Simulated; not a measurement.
## Stack of Cl-SiC-Cl chair under Nb2CS2 MXene, unshifted in a perpendicular field

What dipole does a perpendicular field induce in the stack of Cl-SiC-Cl chair under Nb2CS2 MXene, unshifted? A positive field points along +c.

Program: an electronic-structure code. Level of theory: plane-wave DFT, PBE-D3(BJ), built-in PAW, in the first sound run; inputs show where later runs differ. Results are calculated unless marked as measured.

## 1. Set-up

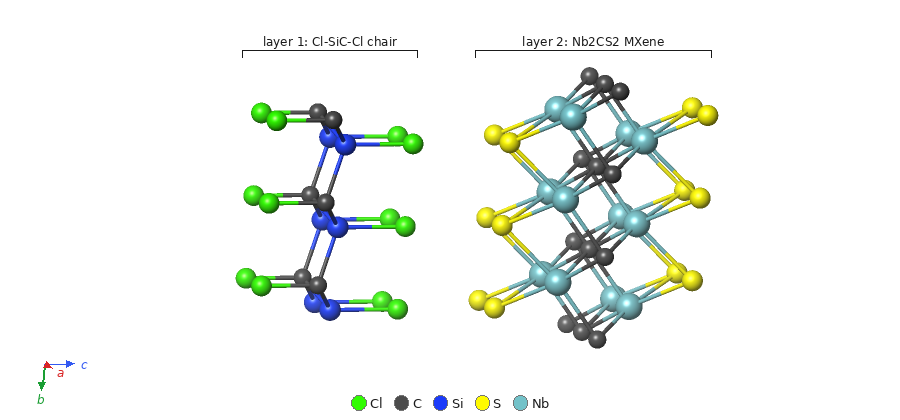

Start, viewed from the side, with the c axis across the page; chlorine green, carbon dark grey, silicon blue, sulfur yellow, niobium teal. 2×3×1 cells are drawn. Some periodic images of atoms are drawn too.

The cell holds 9 atoms: 2 Cl, 2 C, 1 Si, 2 S and 2 Nb. Its edges and angles: a = 3.118 Å, b = 3.118 Å, c = 58.175 Å, α = 90.0°, β = 90.0°, γ = 120.0°. Regions: layer 1: Cl-SiC-Cl chair, 4 atoms (2 Cl, 1 C and 1 Si); layer 2: Nb2CS2 MXene, 5 atoms (2 S, 2 Nb and 1 C). Vacuum lies along c.

## 2. Relaxing the slab

The starting cell is a guess, so the in-plane lattice and the atoms are relaxed first, with the slab cut off from its images along the normal.

File input.yaml:

```yaml
crystal:
  lattice:
    - [3.118038, 0.0, 0.0]
    - [-1.559019, 2.700300118, 0.0]
    - [0.0, 0.0, 58.1750051692]
  atoms:
    - { symbol: Cl, position: [0.6666666667, 0.3333333333, 0.383326137] }
    - { symbol: C, position: [0.6666666667, 0.3333333333, 0.4139234699] }
    - { symbol: Si, position: [0.3333333333, 0.6666666667, 0.4246382662] }
    - { symbol: Cl, position: [0.3333333333, 0.6666666667, 0.4612519286] }
    - { symbol: S, position: [0.3333333333, 0.6666666667, 0.5136799429] }
    - { symbol: Nb, position: [0.6666666667, 0.3333333333, 0.5438080462] }
    - { symbol: C, position: [0.0, 0.0, 0.5651769029] }
    - { symbol: Nb, position: [0.3333333333, 0.6666666667, 0.5865457597] }
    - { symbol: S, position: [0.6666666667, 0.3333333333, 0.616673863] }
  periodic: [true, true, false]
kpoints:
  mp_grid: { grid: [12, 12, 1] }
hamiltonian:
  xc: pbe
  dispersion: d3bj
scf:
  occupations: { method: fermi_dirac, width: 0.05 }
  convergence: { dr2_threshold: 1.0e-09 }
relax:
  f_tol: 0.004
  max_steps: 90
  cell: {}
output:
  write_potential: true
  write_density: true
  volumetric_format: npy
```

Started as:

```console
$ dft run input.yaml --threads 4 --pin off --max-ram 6144MiB --backend cpu --events-out ev --progress --plain --runs-dir out
```

Numbers of over 12 decimals in the logs are rounded to 6 here.

The program printed:

```text
Warning: relax.cell: scf.convergence.dr2_threshold = 1e-9 eV is looser than the 1.61934325355e-10 eV advised for a relaxation that steers and ends on the stress (1e-10 eV for each atom of the cell: 9, times the square of relax.cell.stress_2d_tol = 0.05 N/m over 23.6 Å (the atoms' height at the walk's start and 5 Å past either face), 2.121e-2 GPa, over a crystal's default 0.05). What an SCF threshold leaves in a stress goes as its square root, and in the free energy as the threshold itself, and one threshold admits the most on a small cell: [figures from the program's tests cut] Set scf.convergence.dr2_threshold to 1.61934325355e-10 eV or tighter. [rest of the remark cut]
Engine: dft, aarch64-unknown-linux-gnu
Pseudopotentials: kind: paw
Pseudopotential: Cl, paw, valence charge 7, recommended cutoff 420 eV (normal), Cl.paw
Pseudopotential: C, paw, valence charge 4, recommended cutoff 420 eV (normal), C.paw
Pseudopotential: Si, paw, valence charge 4, recommended cutoff 420 eV (normal), Si.paw
Pseudopotential: S, paw, valence charge 6, recommended cutoff 420 eV (normal), S.paw
Pseudopotential: Nb, paw, valence charge 13, recommended cutoff 420 eV (normal), Nb.paw
Functional definition: PBE
  parameter kappa = 0.804
  parameter beta = 0.066725
  exchange = pbe_x(kappa = kappa, mu = beta*pi^2/3)
  correlation = pbe_c(beta = beta)
Crystal: 9 atoms, lattice volume = 489.813 Å³
Basis set: ecut = 420 eV, 9507 PW (Γ), exchange–correlation on 48×48×800 points (8 copies of the dense FFT grid, shifted against one another)
Bands: 41, of which v1, the nominal top of the filled ones, is band 32 counted from 1 (31 counted from 0)
Symmetry: 6 space group operations
Space group: P3m1 (ITA 156), of the structure as read, at distance tolerance 7.9e-5 Å
k-points: 19 of 144 (time reversal used)
Non-local potential: Cl, projectors of the file, l = 0: 2, l = 1: 2, l = 2: 2
Non-local potential: C, projectors of the file, l = 0: 2, l = 1: 2, l = 2: 1
Non-local potential: Si, projectors of the file, l = 0: 2, l = 1: 2, l = 2: 2
Non-local potential: S, projectors of the file, l = 0: 2, l = 1: 2, l = 2: 2
Non-local potential: Nb, projectors of the file, l = 0: 3, l = 1: 2, l = 2: 2, l = 3: 1
PAW form: soft (Blöchl's): semilocal exchange-correlation on the pseudo side does not see the compensation charge
PAW one-centre angular grid: Cl, 110 points (default); XC on 64 Gauss nodes
PAW one-centre angular grid: C, 110 points (default); XC on 64 Gauss nodes
PAW one-centre angular grid: Si, 110 points (default); XC on 64 Gauss nodes
PAW one-centre angular grid: S, 110 points (default); XC on 64 Gauss nodes
PAW one-centre angular grid: Nb, 590 points (default); XC on 64 Gauss nodes
Initial density: superposition of atomic densities (neutral atoms: chi_scale 0, normalization atom), corrected by the library's trained network
Initial wavefunctions: pseudopotential atomic-orbital guess
Functional: x = pbe(κ = 0.804, μ = 0.219515), c = pbe(β = 0.066725)
SCF iter   1: F=—  HF=-14213.146898 eV  |F-HF|=—  |Δ(HF+E_count)|=         —  Δρ=2.45e-3  dr2=3.68e-1  ethr=1.77e-3  ⟨swp⟩=16.1  Hψ=5974  notcnv=0  defer=5
preconditioner: auto → LDOS  [metal: Δε(μ)=0.087 eV  Ē_g=9.197 eV  σ=0.050 eV  W_gap=0.35  n_scr=34 (ndim 8)  ℏωp=11.6 eV  f_vac=0.705  D(μ)=1.98/eV (n_scr^D=14)  β→1.0]
SCF iter   2: F=—  HF=-14216.196952 eV  |F-HF|=—  |Δ(HF+E_count)|=    3.05e0  Δρ=3.52e-2  dr2=3.44e2  ethr=5.76e-4  ⟨swp⟩=5.3  Hψ=2083  notcnv=0  defer=47  recentre
SCF iter   3: F=—  HF=-14213.143461 eV  |F-HF|=—  |Δ(HF+E_count)|=    3.05e0  Δρ=2.07e-3  dr2=3.13e-1  ethr=5.76e-4  ⟨swp⟩=4.3  Hψ=1827  notcnv=0  defer=11
SCF iter   4: F=—  HF=-14213.133695 eV  |F-HF|=—  |Δ(HF+E_count)|=   9.77e-3  Δρ=1.57e-3  dr2=2.26e-1  ethr=4.88e-4  ⟨swp⟩=1.4  Hψ=1084  notcnv=0  defer=13
SCF iter   5: F=—  HF=-14213.120549 eV  |F-HF|=—  |Δ(HF+E_count)|=   1.31e-2  Δρ=7.69e-4  dr2=1.27e-1  ethr=3.54e-4  ⟨swp⟩=3.3  Hψ=1090  notcnv=0  defer=17
SCF iter   6: F=—  HF=-14213.116739 eV  |F-HF|=—  |Δ(HF+E_count)|=   3.81e-3  Δρ=5.48e-4  dr2=8.83e-2  ethr=1.99e-4  ⟨swp⟩=1.9  Hψ=934  notcnv=0  defer=22
SCF iter   7: F=—  HF=-14213.113760 eV  |F-HF|=—  |Δ(HF+E_count)|=   2.98e-3  Δρ=4.71e-4  dr2=7.23e-2  ethr=1.38e-4  ⟨swp⟩=1.2  Hψ=752  notcnv=0  defer=22
SCF iter   8: F=—  HF=-14213.112036 eV  |F-HF|=—  |Δ(HF+E_count)|=   1.72e-3  Δρ=4.17e-4  dr2=6.07e-2  ethr=1.13e-4  ⟨swp⟩=1.1  Hψ=820  notcnv=0  defer=22
SCF iter   9: F=—  HF=-14213.112705 eV  |F-HF|=—  |Δ(HF+E_count)|=   6.69e-4  Δρ=4.27e-4  dr2=6.12e-2  ethr=9.49e-5  ⟨swp⟩=1.0  Hψ=788  notcnv=0  defer=22
SCF iter  10: F=—  HF=-14213.110022 eV  |F-HF|=—  |Δ(HF+E_count)|=   2.68e-3  Δρ=4.20e-4  dr2=4.82e-2  ethr=9.49e-5  ⟨swp⟩=1.0  Hψ=748  notcnv=0  defer=22
SCF iter  11: F=—  HF=-14213.106732 eV  |F-HF|=—  |Δ(HF+E_count)|=   3.29e-3  Δρ=4.15e-4  dr2=2.69e-2  ethr=7.54e-5  ⟨swp⟩=1.5  Hψ=893  notcnv=0  defer=23
SCF iter  12: F=—  HF=-14213.103957 eV  |F-HF|=—  |Δ(HF+E_count)|=   2.78e-3  Δρ=4.52e-4  dr2=2.98e-3  ethr=4.21e-5  ⟨swp⟩=2.3  Hψ=1141  notcnv=0  defer=25
SCF iter  13: F=—  HF=-14213.103468 eV  |F-HF|=—  |Δ(HF+E_count)|=   4.88e-4  Δρ=2.77e-4  dr2=7.00e-4  ethr=4.65e-6  ⟨swp⟩=2.4  Hψ=1335  notcnv=0  defer=25
SCF iter  14: F=—  HF=-14213.103435 eV  |F-HF|=—  |Δ(HF+E_count)|=   3.37e-5  Δρ=1.31e-4  dr2=1.46e-4  ethr=1.09e-6  ⟨swp⟩=2.5  Hψ=1214  notcnv=0  defer=25
SCF iter  15: F=—  HF=-14213.103492 eV  |F-HF|=—  |Δ(HF+E_count)|=   5.69e-5  Δρ=4.93e-5  dr2=2.66e-4  ethr=2.28e-7  ⟨swp⟩=3.2  Hψ=1414  notcnv=0  defer=25
SCF iter  16: F=—  HF=-14213.103483 eV  |F-HF|=—  |Δ(HF+E_count)|=   8.71e-6  Δρ=2.50e-5  dr2=5.28e-6  ethr=2.28e-7  ⟨swp⟩=1.7  Hψ=842  notcnv=0  defer=25
SCF iter  17: F=—  HF=-14213.103196 eV  |F-HF|=—  |Δ(HF+E_count)|=   2.87e-4  Δρ=1.20e-5  dr2=2.94e-5  ethr=8.24e-9  ⟨swp⟩=3.3  Hψ=1640  notcnv=0  defer=25
SCF iter  18: F=—  HF=-14213.103195 eV  |F-HF|=—  |Δ(HF+E_count)|=   1.06e-6  Δρ=4.74e-6  dr2=3.72e-6  ethr=8.24e-9  ⟨swp⟩=1.8  Hψ=844  notcnv=0  defer=25
SCF iter  19: F=—  HF=-14213.103195 eV  |F-HF|=—  |Δ(HF+E_count)|=   4.01e-8  Δρ=1.29e-6  dr2=4.42e-8  ethr=5.81e-9  ⟨swp⟩=1.9  Hψ=897  notcnv=0  defer=25
SCF iter  20: F=—  HF=-14213.103195 eV  |F-HF|=—  |Δ(HF+E_count)|=   5.27e-8  Δρ=8.36e-7  dr2=7.50e-9  ethr=6.91e-11  ⟨swp⟩=3.9  Hψ=1927  notcnv=0  defer=25
SCF iter  21: F=-14213.103195 eV  HF=-14213.103195 eV  |F-HF|=1.55e-9  |Δ(HF+E_count)|=   1.52e-9  Δρ=2.69e-7  dr2=8.55e-10  ethr=1.56e-12  ⟨swp⟩=11.5  Hψ=7623  notcnv=0
SCF 1 converged in 21 iterations: F = -14213.103195 eV  dr2 = 8.55e-10
[...]
relax step   6: F+E_penalty+E_count = -14213.72698613 eV  Δ(F+E_penalty+E_count) = -7.710e-6 eV  max|allowed force component| = 1.345e-3 eV/Å  Δτ_max = 0.0009 Å  P = -0.000 N/m  Ω = 531.477 Å³  energy of the carried Pulay correction = -6.656e-3 eV  fix = [c, alpha, beta]  reactions: c +0.000 N/m  (8 SCF iters, accepted)
relax step   7: F+E_penalty+E_count = -14213.73713401 eV  Δ(F+E_penalty+E_count) = -1.015e-2 eV  max|allowed force component| = 1.844e-3 eV/Å  Δτ_max = 0.0000 Å  P = +0.169 N/m  Ω = 531.477 Å³  fix = [c, alpha, beta]  reactions: c +0.000 N/m  stress off target by 1.69e-1 N/m on what of the cell is left free  SCF on the basis re-selected at this cell (its energy is not comparable with the rows above)  (7 SCF iters)
relax step   8: F+E_penalty+E_count = -14213.73710656 eV  Δ(F+E_penalty+E_count) = +2.744e-5 eV  max|allowed force component| = 8.558e-3 eV/Å  Δτ_max = 0.0021 Å  P = -0.013 N/m  Ω = 531.921 Å³  energy of the carried Pulay correction = -6.390e-5 eV  fix = [c, alpha, beta]  reactions: c +0.000 N/m  (9 SCF iters, accepted)
relax step   9: F+E_penalty+E_count = -14213.73686462 eV  Δ(F+E_penalty+E_count) = +2.419e-4 eV  max|allowed force component| = 1.245e-1 eV/Å  Δτ_max = 0.0039 Å  P = -0.042 N/m  Ω = 531.901 Å³  energy of the carried Pulay correction = -6.105e-5 eV  fix = [c, alpha, beta]  (9 SCF iters, rejected (line search))
relax step  10: F+E_penalty+E_count = -14213.73711348 eV  Δ(F+E_penalty+E_count) = -6.911e-6 eV  max|allowed force component| = 1.380e-4 eV/Å  Δτ_max = 0.0005 Å  P = -0.000 N/m  Ω = 531.884 Å³  energy of the carried Pulay correction = -5.867e-5 eV  fix = [c, alpha, beta]  reactions: c +0.000 N/m  (7 SCF iters, accepted)
iter 1 solved again at ethr=2.22e-7 eV; its pass at ethr=3.10e-3 eV (dr2=1.42e-4 eV) is discarded
SCF iter   1: F=—  HF=-14213.737542 eV  |F-HF|=—  |Δ(HF+E_count)|=         —  Δρ=1.85e-6  dr2=1.77e-8  ethr=2.22e-7  ⟨swp⟩=6.5  Hψ=9912  notcnv=0
eigensolver tolerance schedule: the retry pair's looser diagonalisation over-reported the residual by 8020.12 of it (diagonalisation noise at 1.35 of the residual, at the tolerance the schedule requests for it); recorded, not acted on — ethr = c·dr2/N_el stays at c = 1.0e-1
preconditioner: auto → LDOS  [metal: Δε(μ)=0.050 eV  Ē_g=8.864 eV  σ=0.050 eV  W_gap=0.24  n_scr=34 (ndim 8)  ℏωp=11.2 eV  f_vac=0.707  D(μ)=2.47/eV (n_scr^D=16)  β→1.0]
SCF iter   2: F=—  HF=-14213.737185 eV  |F-HF|=—  |Δ(HF+E_count)|=   3.57e-4  Δρ=2.27e-6  dr2=8.07e-8  ethr=2.77e-11  ⟨swp⟩=6.2  Hψ=3465  notcnv=0
SCF iter   3: F=—  HF=-14213.737185 eV  |F-HF|=—  |Δ(HF+E_count)|=   5.15e-9  Δρ=1.18e-6  dr2=7.60e-9  ethr=2.77e-11  ⟨swp⟩=3.8  Hψ=1571  notcnv=0
SCF iter   4: F=—  HF=-14213.737185 eV  |F-HF|=—  |Δ(HF+E_count)|=   3.20e-9  Δρ=7.49e-7  dr2=3.73e-9  ethr=1.19e-11  ⟨swp⟩=2.9  Hψ=1373  notcnv=0
SCF iter   5: F=—  HF=-14213.737185 eV  |F-HF|=—  |Δ(HF+E_count)|=  5.11e-10  Δρ=3.66e-7  dr2=1.92e-9  ethr=5.83e-12  ⟨swp⟩=3.1  Hψ=1565  notcnv=0
SCF iter   6: F=-14213.737185 eV  HF=-14213.737185 eV  |F-HF|=2.04e-10  |Δ(HF+E_count)|=  3.24e-10  Δρ=8.90e-8  dr2=6.20e-11  ethr=1.56e-12  ⟨swp⟩=14.4  Hψ=7437  notcnv=0
SCF 11 converged in 6 iterations: F = -14213.737185 eV  dr2 = 6.20e-11
relax step  11: F+E_penalty+E_count = -14213.73718519 eV  Δ(F+E_penalty+E_count) = -7.171e-5 eV  max|allowed force component| = 1.552e-4 eV/Å  Δτ_max = 0.0000 Å  P = +0.000 N/m  Ω = 531.884 Å³  fix = [c, alpha, beta]  reactions: c +0.000 N/m  stress off target by 2.50e-4 N/m on what of the cell is left free  SCF on the basis re-selected at this cell (its energy is not comparable with the rows above)  (6 SCF iters)
basis re-selected at this cell: Δ(F+E_penalty+E_count) = -7.171e-5 eV, ΔP = +0.000 N/m vs the last step (what re-selecting the basis moved, of the pressure what is left beyond the Pulay correction that the steps carried, after the strain that the cell walked since its last selection, with what the two solves' SCF thresholds leave and, on support functions, any second-order correction that the steps lacked; it is no m [...]
WARN: The output density's exchange-correlation potential varies sharply where the density is thin. Do not read a vacuum level from v_tot or v_xc, or from such a field of the output density. On a cell that repeats whose density bears no net charge and no dipole along the vacuum's axis use v_es (v_loc + v_h of the components); under efield.dipole_correction with no amplitude use v_es + v_field, which holds any externa [...]
SCF converged after 6 iterations
Free energy (F): -14213.737185 eV
Harris-Foulkes:  -14213.737185 eV  (|F-HF|=2.04e-10)
Internal energy: -14213.718718 eV  (E = F + TS)
E sigma→0 (E₀):  -14213.727951 eV
Entropy (-TS):   -0.018468 eV (-2.052 meV/atom)
Fermi energy:    -5.393132 eV
--- Per-component energies (eV) ---
  E_band       = -1242.681419
  E_kinetic    = 1547.644375
  E_local      = -389398.957882  (includes V_loc(G=0)·N_el)
  E_nonlocal   = 427.330909
  E_hartree    = 193713.596840
  E_xc         = -913.883747
  E_vxc        = -1014.842170  (∫ρ·V_xc dr)
  E_paw        = -9374.558241  (= ΣΔE_a)
  E_vpaw       = -231.047988  (= ΣTr[D̂ρ^β])
  E_aug_tail   = 0.000216  (compensation charges beyond the density's cutoff)
  E_ewald      = 189787.909791
  E_disp       = -2.800978  (pairwise vdW)
  E_smearing   = -0.018468  (= −TS)
  E_closure    = 0.000000  (closes the sum)
  Σ components = -14213.737185   (vs F -14213.737185, Δ=0.00e0)
--- Forces (eV/Å), atoms counted from 1 ---
  atom   1  Cl    -0.00000000     0.00000000     0.00005302
  atom   2  C      0.00000000    -0.00000000     0.00002197
  atom   3  Si     0.00000000     0.00000000    -0.00005663
  atom   4  Cl     0.00000000    -0.00000000     0.00015498
  atom   5  S     -0.00000000    -0.00000000    -0.00010658
  atom   6  Nb     0.00000000     0.00000000    -0.00000140
  atom   7  C      0.00000000     0.00000000    -0.00005195
  atom   8  Nb    -0.00000000    -0.00000000     0.00000996
  atom   9  S      0.00000000    -0.00000000    -0.00002507
  max |Σ_I F_I| component: 1.69e-6 eV/Å
--- 2D stress c σ (N/m, compression-positive) ---
        0.000250       0.000000       0.000000
        0.000000       0.000250       0.000000
        0.000000       0.000000       0.000000
  P = ½ c Tr σ = 0.0003 N/m
--- Band table (eV; the first three rows and the last of 19) ---
  k-point 0: bands = [... 28 lower, -6.1860, -5.6661, -5.5658, -5.5658, -5.4262, -5.4262, -3.9842, -3.9842, ... 5 higher]
  k-point 1: bands = [... 28 lower, -6.5446, -5.9324, -5.8789, -5.6291, -5.1683, -5.0701, -3.9754, -3.8164, ... 5 higher]
  k-point 2: bands = [... 28 lower, -6.8536, -6.6321, -6.3962, -5.7930, -4.9771, -4.7255, -3.8507, -3.2718, ... 5 higher]
  k-point 18: bands = [... 28 lower, -8.6637, -8.1246, -8.0702, -4.6660, -4.5098, -4.5083, -2.8584, -2.8576, ... 5 higher]
  the weakly bound empty levels are not read free of the cell's end (no_gap_told)
--- Relaxed structure (9 steps of the walk, 8 accepted, 2 SCFs on fresh bases) ---
  F+E_penalty+E_count = -14213.73718519 eV   max|allowed force component| = 1.552e-4 eV/Å   (the final SCF, on the basis selected at the relaxed cell)
  cell:  # Å, volume = 531.8844 Å³
    - [3.249190, 0, 0.0]
    - [-1.624595, 2.813881, 0.0]
    - [0.0, 0.0, 58.1750051692]
  atoms:
    - { symbol: Cl, position: [0.666667, 0.333333, 0.382722] }
    - { symbol: C, position: [0.666667, 0.333333, 0.414192] }
    - { symbol: Si, position: [0.333333, 0.666667, 0.423614] }
    - { symbol: Cl, position: [0.333333, 0.666667, 0.458698] }
    - { symbol: S, position: [0.333333, 0.666667, 0.517319] }
    - { symbol: Nb, position: [0.666667, 0.333333, 0.545470] }
    - { symbol: C, position: [0, 0, 0.565954] }
    - { symbol: Nb, position: [0.333333, 0.666667, 0.586419] }
    - { symbol: S, position: [0.666667, 0.333333, 0.614637] }
```

The job ended after 3 min (4 threads of Arm Neoverse V1, shared host; peak memory 1.1 GiB; 12 min of CPU time).

Step by step:

```tsv
step	energy less that of the first step (eV)	largest force component (eV/Å)	volume (Å³)
1	0.0000	1.7672	489.81
2	-0.5701	1.0654	525.32
3	-0.6112	0.4899	529.60
4	-0.6234	0.0858	531.04
5	-0.6238	0.0100	531.49
6	-0.6238	0.0013	531.48
7*	-0.6339	0.0018	531.48
8	-0.6339	0.0086	531.92
9	-0.6337	0.1245	531.90
10	-0.6339	0.0001	531.88
11*	-0.6340	0.0002	531.88
```

Relaxation steps marked * repeat the geometry before them on a plane-wave basis chosen anew for their cell, so energy and pressure can jump there. Relaxation step 9 was tried and not accepted.

The run keeps the 6 symmetry operations that it works with, so distortions that break them were not tested.

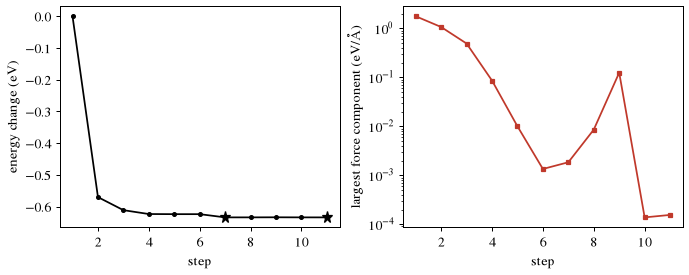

Energy and largest force along the relaxation. Stars mark steps on a basis chosen anew.

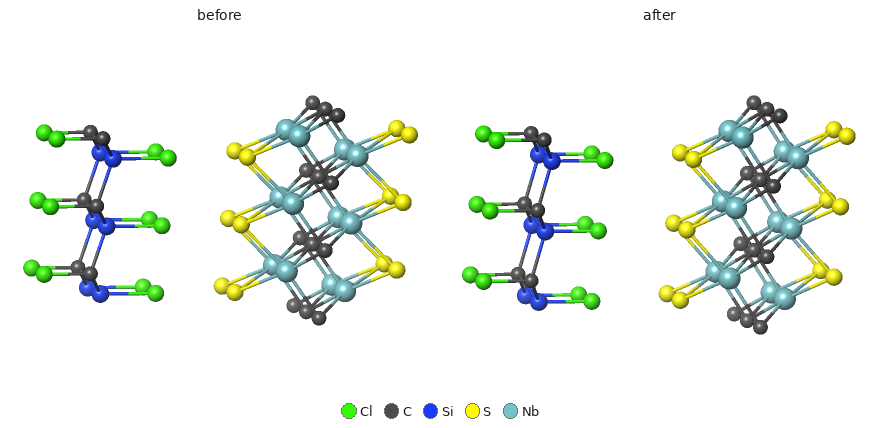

Before and after, at one scale.

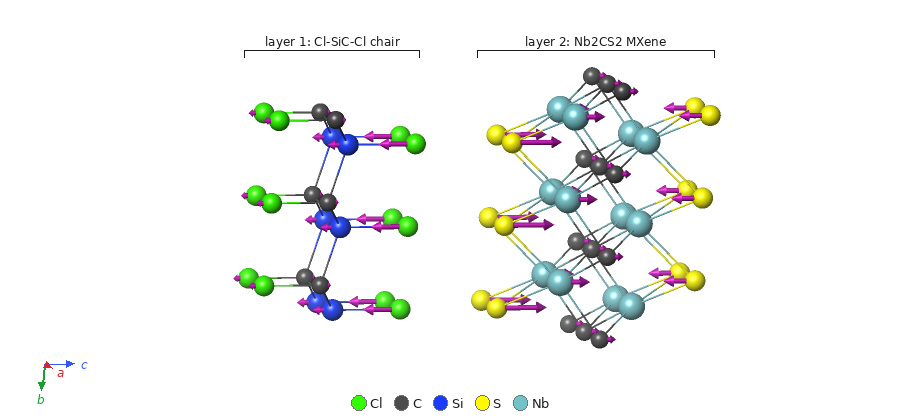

Displacements in the relaxation, exaggerated, measured against the changing cell; the longest in the cell stands for 0.21 Å. 2×3×1 cells are drawn. Some periodic images of atoms are drawn too.

```tsv
cell as run	before	after	change
a (Å)	3.118	3.249	+4.2 %
b (Å)	3.118	3.249	+4.2 %
```

The atoms that moved most (Å, along periodic axes as changes of fractional coordinates times the final cell, across vacuum about the mean position):

```tsv
atom	dx	dy	dz	length
S5	0.000	0.000	0.212	0.212
Cl4	0.000	0.000	-0.149	0.149
S9	0.000	0.000	-0.119	0.119
Nb6	0.000	0.000	0.097	0.097
Si3	0.000	0.000	-0.060	0.060
C7	0.000	0.000	0.045	0.045
Cl1	0.000	0.000	-0.035	0.035
C2	0.000	0.000	0.016	0.016
```

This step gave:

```yaml
energy_at_zero_smearing: -14213.7280 eV
```

The lattice constant a goes from 3.118 to 3.249 Å.

[end of part 1 of 4]

[Logs are printed without paths, hosts, clocks, repeated set-up lines and the standing remarks that a program may print on its own settings, such as how far it seeks lower states.]

[Hosts, paths, dates, database ids (printed as entryN), source tags and the programs' standing remarks are cut or masked in the printed files.]

[Maps of the electrostatic potential energy from the program leave out the sawtooth potential of an applied field or a dipole correction, so their vacuum need not be flat; planar profiles and work functions include it.]
